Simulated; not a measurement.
# r2SCAN/def2-SVP run of C2H4AlCl (SMILES C=[CH][AlH][Cl])

Aim: the energy change on altering one bond length of C2H4AlCl at r2SCAN/def2-SVP, from 2 runs. 

The results are computed with an electronic-structure code.

55 further runs of the same task are left out: 55 set aside as unsound or not needed. Runs told in other sessions of the task aren't counted.

## Step 1: The system as given

The species is C2H4AlCl (8 atoms), meant as a singlet with charge 0. As SMILES, `C=[CH][AlH][Cl]`. The shape is that of a PBE0-D4/def2-TZVP optimisation. This is one conformer, not always the lowest.

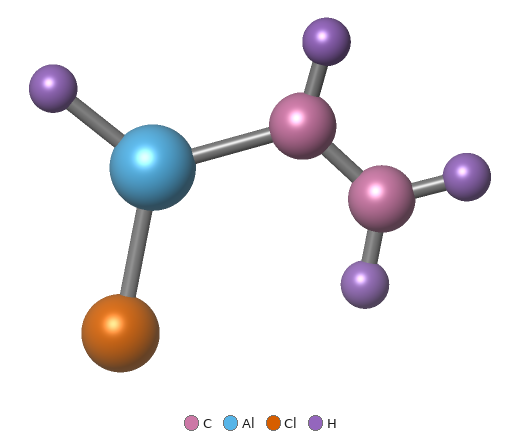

The structure, seen from a chosen angle (carbon pink, aluminium blue, chlorine orange, hydrogen purple).

## Step 2: The energy at r2SCAN/def2-SVP

Input file job.yaml:

```yaml
crystal:
  periodic: [false, false, false]
  atoms:
    - {symbol: C, position_ang: [-0.360500, 1.303800, -0.310600]}
    - {symbol: C, position_ang: [0.455600, 0.478900, 0.350300]}
    - {symbol: Al, position_ang: [0.279600, -1.437300, 0.212700]}
    - {symbol: Cl, position_ang: [-1.264200, -2.156100, -1.022900]}
    - {symbol: H, position_ang: [-1.156200, 0.930300, -0.951000]}
    - {symbol: H, position_ang: [-0.276800, 2.387000, -0.246600]}
    - {symbol: H, position_ang: [1.226800, 0.936000, 0.970800]}
    - {symbol: H, position_ang: [1.187800, -2.499800, 0.941600]}
basis:
  gaussian: {orbitals: def2-SVP}
hamiltonian: {xc: {name: r2SCAN}}
accuracy: high
output: {orbitals: {seedname: orbitals}}
```

Run with:

```
$ dft run job.yaml --threads 1 --pin off --max-ram 3480MiB --events-out events.jsonl --progress --plain --runs-dir runs
```

The log of the run:

```text
Warning: RAYON_NUM_THREADS=1 ignored (pool sized by the plan → 1); use --threads N
Functional definition: r2SCAN
  name "r2SCAN"
  parameter k0 = 0.174
  parameter k1 = 0.065
  parameter a1 = 4.9479
  exchange = r2scan_x(k0 = k0, k1 = k1, a1 = a1)
  correlation = r2scan_c
1846 factors; integrals over basis functions are off by at most 6.7e-9 eV
mean field evaluation 1: about -21243.3923 eV, gradient 4.6e1 eV
mean field evaluation 2: about -21231.9241 eV, gradient 7.5e1 eV
mean field evaluation 4: about -21249.2315 eV, gradient 8.6e0 eV
mean field evaluation 8: about -21249.4241 eV, gradient 4.1e-1 eV
mean field evaluation 16: about -21249.4246 eV, gradient 3.5e-5 eV
mean field -21249.42459775 eV, -780.9019505900 hartree, gradient 1.2e-8 eV, S^2 0.000000; 0 other end points of the search recorded, 0 dependent functions left out
reference -21249.42459855 eV, -780.9019506195 hartree; 23, 23 occupied and 61, 61 virtual orbitals, 1846 factors
Total energy: -21249.42459855 eV, -780.9019506195 hartree
```

Run time: 21 s. Hardware: 1 thread of Arm Neoverse N1, shared host; peak memory 0.27 GiB.

## Step 3: The distorted shape, same level

Input file molecule.yaml:

```yaml
crystal:
  periodic: [false, false, false]
  atoms:
    - {symbol: C, position_ang: [-1.285929, 0.755287, -1.055191]}
    - {symbol: C, position_ang: [-0.469829, -0.069613, -0.394291]}
    - {symbol: Al, position_ang: [-0.645829, -1.985813, -0.531891]}
    - {symbol: Cl, position_ang: [-2.189629, -2.704613, -1.767491]}
    - {symbol: H, position_ang: [-2.081629, 0.381787, -1.695591]}
    - {symbol: H, position_ang: [-1.202229, 1.838487, -0.991191]}
    - {symbol: H, position_ang: [1.226800, 0.936000, 0.970800]}
    - {symbol: H, position_ang: [0.262371, -3.048313, 0.197009]}
basis:
  gaussian:
    orbitals: def2-SVP
magnetization:
  spin_polarized: false
hamiltonian:
  xc: {name: r2SCAN}
accuracy: high
output: {orbitals: {seedname: orbitals}}
```

Run with:

```
$ dft run molecule.yaml --threads 1 --pin off --max-ram 3480MiB --events-out events.jsonl --progress --plain --runs-dir runs
```

The log of the run (excerpt; [...] marks lines left out):

```text
Warning: RAYON_NUM_THREADS=1 ignored (pool sized by the plan → 1); use --threads N
[... 7 set-up lines as earlier in the session ...]
1827 factors; integrals over basis functions are off by at most 7.4e-9 eV
mean field evaluation 1: about -21233.2184 eV, gradient 5.6e1 eV
mean field evaluation 2: about -21189.6474 eV, gradient 1.1e2 eV
mean field evaluation 4: about -21239.7063 eV, gradient 3.0e1 eV
mean field evaluation 8: about -21244.8820 eV, gradient 1.3e0 eV
mean field evaluation 16: about -21244.8855 eV, gradient 2.9e-4 eV
mean field -21244.88547909 eV, -780.7351410558 hartree, gradient 7.8e-8 eV, S^2 0.000000; 0 other end points of the search recorded, 0 dependent functions left out
reference -21244.88547994 eV, -780.7351410873 hartree; 23, 23 occupied and 61, 61 virtual orbitals, 1827 factors
Total energy: -21244.88547994 eV, -780.7351410873 hartree
```

It took 20 s on 1 thread of Arm Neoverse N1, shared host; peak memory 0.27 GiB.

## Step 4: What came out

Level: r2SCAN/def2-SVP.

| quantity | value |
| --- | --- |
| first shape: total energy | -780.90195 Eh |
| first shape: HOMO energy | -7.22 eV |
| first shape: LUMO energy | -2.21 eV |
| first shape: HOMO–LUMO gap | 5.02 eV |
| distorted shape: total energy | -780.73514 Eh |
| distorted shape: HOMO energy | -6.33 eV |
| distorted shape: LUMO energy | -3.95 eV |
| distorted shape: HOMO–LUMO gap | 2.38 eV |
| energy change with the C2–H7 bond stretched from 1.090 to 2.399 Å | 4.539 eV |

With the C2–H7 bond stretched from 1.090 to 2.399 Å the energy rises by 4.54 eV (105 kcal/mol). The first shape isn't relaxed at this level, so the change isn't measured from a minimum. A restricted reference can't describe the breaking bond well at this length.
